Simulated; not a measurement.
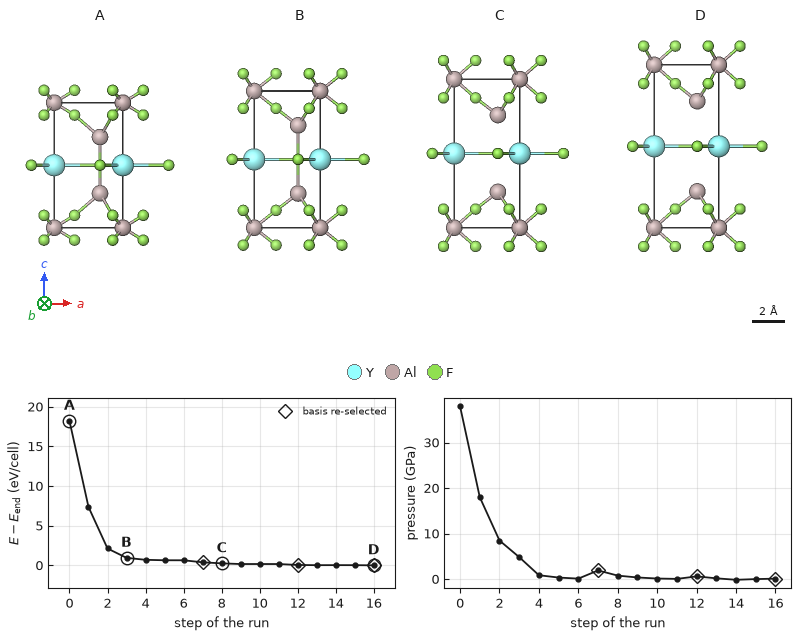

Frames of a relaxation of a crystal of YAl$_{3}$F$_{7}$ (a generated structure, set up in P-6m2) (coarse preliminary run), marked on the history of the run. A ball-and-stick model of the cell of the calculation, seen along the b axis.

The calculation used DFT PBE, scalar-relativistic, plane waves, PAW.

Input file:
```yaml
crystal:
  lattice:
    - [5.10458187, 0.0, 0.0]
    - [-2.55229094, 4.42069758, 0.0]
    - [0.0, 0.0, 8.04677305]
  atoms:
    - { symbol: "Y", position: [0.0, 0.0, 0.5] }
    - { symbol: Al, position: [0.66666667, 0.33333333, 0.7249647] }
    - { symbol: Al, position: [0.66666667, 0.33333333, 0.2750353] }
    - { symbol: Al, position: [0.0, 0.0, 0.0] }
    - { symbol: F, position: [0.66666667, 0.33333333, 0.5] }
    - { symbol: F, position: [0.2963871, 0.14819355, 0.90095173] }
    - { symbol: F, position: [0.85180645, 0.14819355, 0.90095173] }
    - { symbol: F, position: [0.85180645, 0.7036129, 0.90095173] }
    - { symbol: F, position: [0.2963871, 0.14819355, 0.09904827] }
    - { symbol: F, position: [0.85180645, 0.14819355, 0.09904827] }
    - { symbol: F, position: [0.85180645, 0.7036129, 0.09904827] }
basis:
  ecutwfc: 420
kpoints:
  mp_grid: { grid: [6, 6, 2] }
hamiltonian:
  xc: pbe
scf:
  occupations: { method: gaussian, width: 0.1 }
  lower_state_search: "off"
output:
  forces: true
  stress: true
  eigenvalues: true
relax:
  adjacent_minimum: "off"
  f_tol: 0.04
  max_steps: 70
  cell: { stress_tol: 0.4 }
```

Launched with:
```bash
dft run input.yaml --threads 1 --pin off --max-ram 2560MiB --backend cpu --events-out ev --progress --plain --runs-dir out
```

Describe the path.

Over 13 accepted moves (16 points after the start) the energy falls by 18.214 eV per cell of the calculation. Largest force component: 18 eV/Å at the start, 0.0072 eV/Å at the end. Pressure: 37.94 GPa at the start and 0.10 GPa at the end. The SCF was repeated 3 times at an unchanged geometry on a basis and grid sized afresh for the cell, which shifted the energy by 0.257 eV per cell of the calculation at most. The largest moves relative to the cell, 0.54 Å, are those of Al2 and Al3. Al2 goes along +c. By element the largest moves are Al 0.54 Å, F 0.21 Å. Y stays in place. The drawn cell changes as follows: a = b 5.105 → 4.802 Å (−5.9 %), c 8.047 → 10.482 Å (+30.3 %); the volume changes by +15.3 %. Near-neighbour distances that change, for instance: Al2–F5 1.810 → 2.902 Å, F6–F9 1.594 → 2.412 Å, Al2–F6 2.164 → 1.808 Å, Al4–F10 1.534 → 1.820 Å. Near contacts open: Al2–F5 (1.81 → 2.90 Å), Al3–F5 (1.81 → 2.90 Å). Among the angles between lasting bonds that change: F6–Al4–F9 62.6° → 83.0°, F6–Al4–F7 95.4° → 80.9°, Al2–F6–Al4 170.4° → 177.3°. The space group stays P-6m2 (No. 187). The run took 5.2 min on 1 thread of Arm Neoverse N1 (shared host), peak memory 0.45 GiB. Energy changes below include the shifts from bases selected anew. From step 0 to 3: F atoms move most (0.29 Å), volume +0.6 %, energy −17.268 eV per cell of the calculation. From step 3 to 8: Al atoms move most (0.09 Å), volume +7.5 %, energy −0.695 eV per cell of the calculation. From step 8 to 16: Al atoms move most (0.19 Å), volume +6.5 %, energy −0.252 eV per cell of the calculation.

| step | E − E(0), meV/atom | largest force component, eV/Å | pressure, GPa | volume, Å³/atom | note |
| --- | --- | --- | --- | --- | --- |
| 0 | 0.00 | 18.0273 | 37.94 | 16.507 |  |
| 1 | -986.78 | 8.0937 | 18.00 | 16.132 |  |
| 2 | -1462.51 | 2.9125 | 8.47 | 16.170 |  |
| 3 | -1569.80 | 0.6119 | 4.83 | 16.614 |  |
| 4 | -1592.37 | 0.3008 | 0.85 | 17.372 |  |
| 5 | -1597.48 | 0.1318 | 0.34 | 17.276 |  |
| 6 | -1597.74 | 0.0069 | 0.10 | 17.318 |  |
| 7 | -1621.08 | 0.0070 | 1.90 | 17.318 | same geometry, new basis |
| 8 | -1632.96 | 0.1011 | 0.76 | 17.866 |  |
| 9 | -1640.78 | 0.0550 | 0.35 | 18.320 |  |
| 10 | -1640.59 | 0.0713 | 0.12 | 18.535 |  |
| 11 | -1640.85 | 0.0169 | 0.05 | 18.504 |  |
| 12 | -1651.44 | 0.0166 | 0.59 | 18.504 | same geometry, new basis |
| 13 | -1653.78 | 0.0185 | 0.17 | 18.859 |  |
| 14 | -1653.33 | 0.0641 | -0.16 | 19.112 |  |
| 15 | -1653.65 | 0.0072 | 0.00 | 19.034 |  |
| 16 | -1655.83 | 0.0072 | 0.10 | 19.034 | same geometry, new basis |

Limits of the set-up: the k-point mesh may be coarse for a cell with partly filled bands; an odd number of electrons was run without spin polarisation, which fails if the electron would localise.
